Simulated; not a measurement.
# Geometry relaxation of SiHF

- system: SiHF
- method: MP2/aug-cc-pVDZ, RHF

The geometry comes from this level: PBE0-D4/def2-TZVP.

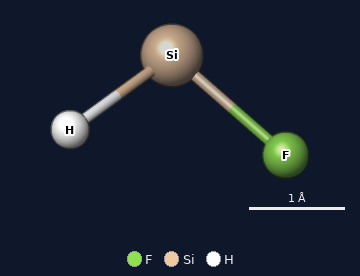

Fig. 1: The structure as given in the input (ball-and-stick view, seen at a tilt). Bond lengths as drawn: F–Si 1.61 Å and H–Si 1.54 Å.

The input:
```yaml
crystal:
  periodic: [false, false, false]
  atoms:
    - {symbol: F, position_ang: [-1.090200, 0.024400, -0.602300]}
    - {symbol: Si, position_ang: [0.186800, 0.629400, 0.173800]}
    - {symbol: H, position_ang: [0.892400, -0.718600, 0.415300]}
basis:
  gaussian:
    orbitals: aug-cc-pVDZ
output: {orbitals: {seedname: orbitals}}
relax:
  f_tol: 0.002
correlation:
  method: mp2
```

Run as:
```bash
dft run job.yaml --threads 1 --pin off --max-ram 3480MiB --events-out events.jsonl --progress --plain --runs-dir runs
```

Log:
```
The last accepted step is kept in runs//last_step.txt (removed where the run ends without a failure and the disk answers)
Functional definition: HF
  name "HF"
  exchange = exact_x
  correlation = 0
these checks for a lower state are left out or cut short: cluster_reference
614 factors; integrals over basis functions are off by at most 3.1e-4 eV
mean field evaluation 1: about -10582.8806 eV, gradient 2.6e1 eV
mean field evaluation 2: about -10582.8809 eV, gradient 2.6e1 eV
mean field evaluation 4: about -10584.2282 eV, gradient 1.5e0 eV
mean field evaluation 8: about -10584.2442 eV, gradient 6.0e-3 eV
mean field -10584.24424623 eV, -388.9638017906 hartree, gradient 4.2e-6 eV, S^2 0.000000; 0 other end points of the search recorded, 0 dependent functions left out; unrestricted orbitals would lower it
6 core orbitals not correlated: weight in the atoms' cores, before any rotation towards them, 1.000 or more for the frozen orbitals, at most 0.000 for the correlated occupied ones
reference -10584.24424623 eV, -388.9638017906 hartree; 6, 6 occupied and 47, 47 virtual orbitals, 614 factors
second order -7.94258465 eV of doubles, -0.00000000 eV of singles
the calculation of the forces begins
relax step   1: F+E_penalty+E_count = -10592.18683088 eV  Δ(F+E_penalty+E_count) = +0.000e0 eV  max|allowed force component| = 1.490e0 eV/Å  Δτ_max = 0.0000 Å  (35 SCF iters, accepted)
these checks for a lower state are left out or cut short: starts, cluster_reference, orbital_swaps, neighbouring_geometries, increment
614 factors; integrals over basis functions are off by at most 3.1e-4 eV
mean field evaluation 16: about -10584.2538 eV, gradient 1.1e-2 eV
mean field -10584.25377544 eV, -388.9641519826 hartree, gradient 4.1e-6 eV, S^2 0.000000; 0 other end points of the search recorded, 0 dependent functions left out; unrestricted orbitals would lower it
6 core orbitals not correlated: weight in the atoms' cores, before any rotation towards them, 1.000 or more for the frozen orbitals, at most 0.000 for the correlated occupied ones
reference -10584.25377544 eV, -388.9641519826 hartree; 6, 6 occupied and 47, 47 virtual orbitals, 614 factors
second order -7.96629895 eV of doubles, -0.00000000 eV of singles
the calculation of the forces begins
relax step   2: F+E_penalty+E_count = -10592.22007439 eV  Δ(F+E_penalty+E_count) = -3.324e-2 eV  max|allowed force component| = 8.845e-1 eV/Å  Δτ_max = 0.0176 Å  (27 SCF iters, accepted)
these checks for a lower state are left out or cut short: starts, cluster_reference, orbital_swaps, neighbouring_geometries, increment
614 factors; integrals over basis functions are off by at most 3.4e-4 eV
mean field -10584.23877201 eV, -388.9636006168 hartree, gradient 5.9e-6 eV, S^2 0.000000; 0 other end points of the search recorded, 0 dependent functions left out; unrestricted orbitals would lower it
6 core orbitals not correlated: weight in the atoms' cores, before any rotation towards them, 1.000 or more for the frozen orbitals, at most 0.000 for the correlated occupied ones
reference -10584.23877201 eV, -388.9636006168 hartree; 6, 6 occupied and 47, 47 virtual orbitals, 614 factors
second order -8.00146134 eV of doubles, -0.00000000 eV of singles
the calculation of the forces begins
relax step   3: F+E_penalty+E_count = -10592.24023336 eV  Δ(F+E_penalty+E_count) = -2.016e-2 eV  max|allowed force component| = 9.003e-2 eV/Å  Δτ_max = 0.0213 Å  (27 SCF iters, accepted)
these checks for a lower state are left out or cut short: starts, cluster_reference, orbital_swaps, neighbouring_geometries, increment
614 factors; integrals over basis functions are off by at most 3.4e-4 eV
mean field evaluation 32: about -10584.2358 eV, gradient 1.0e-2 eV
mean field -10584.23582845 eV, -388.9634924428 hartree, gradient 5.7e-6 eV, S^2 0.000000; 0 other end points of the search recorded, 0 dependent functions left out; unrestricted orbitals would lower it
6 core orbitals not correlated: weight in the atoms' cores, before any rotation towards them, 1.000 or more for the frozen orbitals, at most 0.000 for the correlated occupied ones
reference -10584.23582845 eV, -388.9634924428 hartree; 6, 6 occupied and 47, 47 virtual orbitals, 614 factors
second order -8.00474079 eV of doubles, -0.00000000 eV of singles
the calculation of the forces begins
relax step   4: F+E_penalty+E_count = -10592.24056924 eV  Δ(F+E_penalty+E_count) = -3.359e-4 eV  max|allowed force component| = 1.586e-2 eV/Å  Δτ_max = 0.0081 Å  (28 SCF iters, accepted)
these checks for a lower state are left out or cut short: starts, cluster_reference, orbital_swaps, neighbouring_geometries, increment
614 factors; integrals over basis functions are off by at most 3.4e-4 eV
mean field -10584.23610776 eV, -388.9635027074 hartree, gradient 5.8e-7 eV, S^2 0.000000; 0 other end points of the search recorded, 0 dependent functions left out; unrestricted orbitals would lower it
6 core orbitals not correlated: weight in the atoms' cores, before any rotation towards them, 1.000 or more for the frozen orbitals, at most 0.000 for the correlated occupied ones
reference -10584.23610776 eV, -388.9635027074 hartree; 6, 6 occupied and 47, 47 virtual orbitals, 614 factors
second order -8.00451293 eV of doubles, -0.00000000 eV of singles
the calculation of the forces begins
relax step   5: F+E_penalty+E_count = -10592.24062069 eV  Δ(F+E_penalty+E_count) = -5.145e-5 eV  max|allowed force component| = 2.120e-3 eV/Å  Δτ_max = 0.0024 Å  (26 SCF iters, accepted)
these checks for a lower state are left out or cut short: starts, cluster_reference, orbital_swaps, neighbouring_geometries, increment
614 factors; integrals over basis functions are off by at most 3.4e-4 eV
mean field -10584.23614431 eV, -388.9635040503 hartree, gradient 1.5e-6 eV, S^2 0.000000; 0 other end points of the search recorded, 0 dependent functions left out; unrestricted orbitals would lower it
6 core orbitals not correlated: weight in the atoms' cores, before any rotation towards them, 1.000 or more for the frozen orbitals, at most 0.000 for the correlated occupied ones
reference -10584.23614431 eV, -388.9635040503 hartree; 6, 6 occupied and 47, 47 virtual orbitals, 614 factors
second order -8.00447661 eV of doubles, -0.00000000 eV of singles
the calculation of the forces begins
relax step   6: F+E_penalty+E_count = -10592.24062091 eV  Δ(F+E_penalty+E_count) = -2.199e-7 eV  max|allowed force component| = 1.496e-5 eV/Å  Δτ_max = 0.0001 Å  (23 SCF iters, accepted)
these checks for a lower state are left out or cut short: cluster_reference
614 factors; integrals over basis functions are off by at most 3.4e-4 eV
mean field evaluation 64: about -10584.2361 eV, gradient 4.9e-7 eV
```

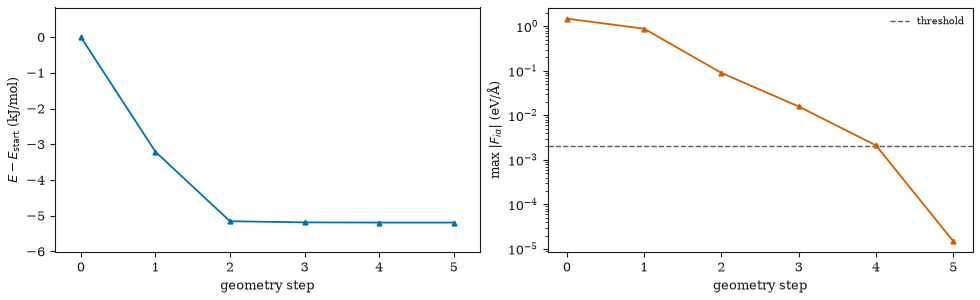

Fig. 2: Progress of the relaxation, step by step (the first geometry is step 0 here and step 1 in the log).

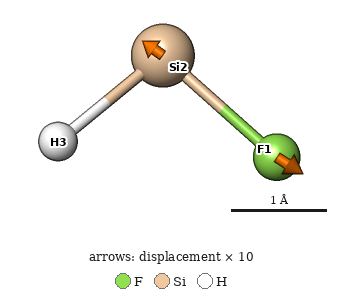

Fig. 3: The starting structure with the displacements as orange arrows, magnified 10 times (ball-and-stick view, seen at a tilt). The two geometries are laid on each other by the best rigid fit. The atom that moves furthest after the best rigid fit is F1 (0.034 Å). Largest moves by element: F 0.034 Å, Si 0.027 Å, H 0.007 Å. Among the contacts that change: F1–Si2 1.612 → 1.673 Å. The energy falls by 5.19 kJ/mol in 5 geometry steps. Largest force component: 1.5 eV/Å at the start, under 0.0001 eV/Å at the end. (Atoms are counted from 1 in the order of the input.)

```
mean field -10584.23614431 eV, -388.9635040503 hartree, gradient 1.5e-6 eV, S^2 0.000000; 1 other end points of the search recorded, 0 dependent functions left out; unrestricted orbitals would lower it
6 core orbitals not correlated: weight in the atoms' cores, before any rotation towards them, 1.000 or more for the frozen orbitals, at most 0.000 for the correlated occupied ones
reference -10584.23614431 eV, -388.9635040503 hartree; 6, 6 occupied and 47, 47 virtual orbitals, 614 factors
second order -8.00447661 eV of doubles, -0.00000000 eV of singles
the calculation of the forces begins
Total energy: -10592.24062091 eV, -389.2576631399 hartree
Atom 0 at    -1.118939     0.017104    -0.619063 Å, force    -0.000007    -0.000011    -0.000005 eV/Å
Atom 1 at     0.209579     0.636647     0.187249 Å, force     0.000015     0.000011     0.000009 eV/Å
Atom 2 at     0.898360    -0.718551     0.418614 Å, force    -0.000008     0.000000    -0.000004 eV/Å
Dipole moment:     0.241580     0.055376     0.140242 e Å
Checks for a lower state left out: cluster_reference
```

Trajectory as extended XYZ (Å, eV, eV/Å), 6 frames, from step=1 to step=6:
```
3
Properties=species:S:1:pos:R:3:forces:R:3 step=1 energy=-10592.18683
F    -1.0902    0.0244   -0.6023   -1.4903  -0.6819  -0.9031
Si    0.1868    0.6294    0.1738    1.4712   0.6746   0.8917
H     0.8924   -0.7186    0.4153    0.0191   0.0073   0.0114
3
Properties=species:S:1:pos:R:3:forces:R:3 step=2 energy=-10592.22007
F    -1.1056    0.0259   -0.6107   -0.8546  -0.4291  -0.5221
Si    0.1938    0.6282    0.1775    0.8845   0.4326   0.5391
H     0.9009   -0.7189    0.4200   -0.0299  -0.0035  -0.0170
3
Properties=species:S:1:pos:R:3:forces:R:3 step=3 energy=-10592.24023
F    -1.1143    0.0148   -0.6167   -0.0900  -0.0088  -0.0509
Si    0.2088    0.6398    0.1872    0.0760  -0.0284   0.0390
H     0.8945   -0.7194    0.4164    0.0141   0.0372   0.0120
3
Properties=species:S:1:pos:R:3:forces:R:3 step=4 energy=-10592.24057
F    -1.1207    0.0185   -0.6199    0.0153  -0.0089   0.0075
Si    0.2092    0.6352    0.1869   -0.0031   0.0159   0.0001
H     0.9005   -0.7185    0.4198   -0.0122  -0.0069  -0.0076
3
Properties=species:S:1:pos:R:3:forces:R:3 step=5 energy=-10592.24062
F    -1.1190    0.0171   -0.6191    0.0004   0.0000   0.0002
Si    0.2095    0.6367    0.1872    0.0008  -0.0021   0.0002
H     0.8984   -0.7186    0.4187   -0.0012   0.0021  -0.0005
3
Properties=species:S:1:pos:R:3:forces:R:3 step=6 energy=-10592.24062
F    -1.1189    0.0171   -0.6191    0.0000   0.0000   0.0000
Si    0.2096    0.6366    0.1872    0.0000   0.0000   0.0000
H     0.8984   -0.7186    0.4186    0.0000   0.0000   0.0000
```

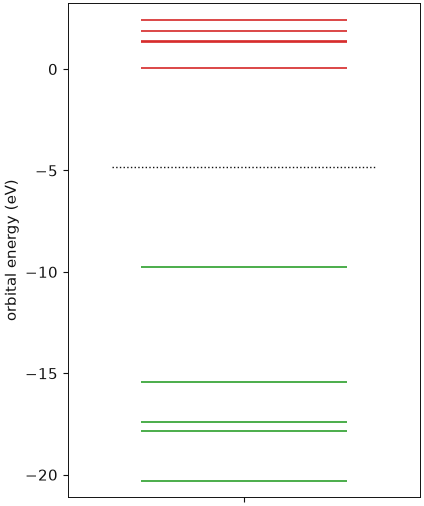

Fig. 4: Orbital energies near the frontier (SCF reference); the dotted line parts filled from empty levels, and levels within 0.02 eV of each other stand side by side. Highest filled −9.75 eV, lowest empty 0.07 eV, 9.82 eV apart.

Results in brief:

```tsv
quantity	value
outcome	converged
total energy	−389.257663 hartree
SCF energy	−388.963504 hartree
MP2 energy	−389.257663 hartree
correlation energy	−0.294159 hartree
basis functions	59
largest force	0.000 eV/Å
SCF solution under orbital rotations	stable within restricted orbitals
HOMO of the SCF reference	−9.75 eV
LUMO of the SCF reference	0.07 eV
hardware	1 thread of Arm Neoverse V1, 112 GiB of memory available, shared host
wall time	6.6 s
peak memory	0.11 GiB
```
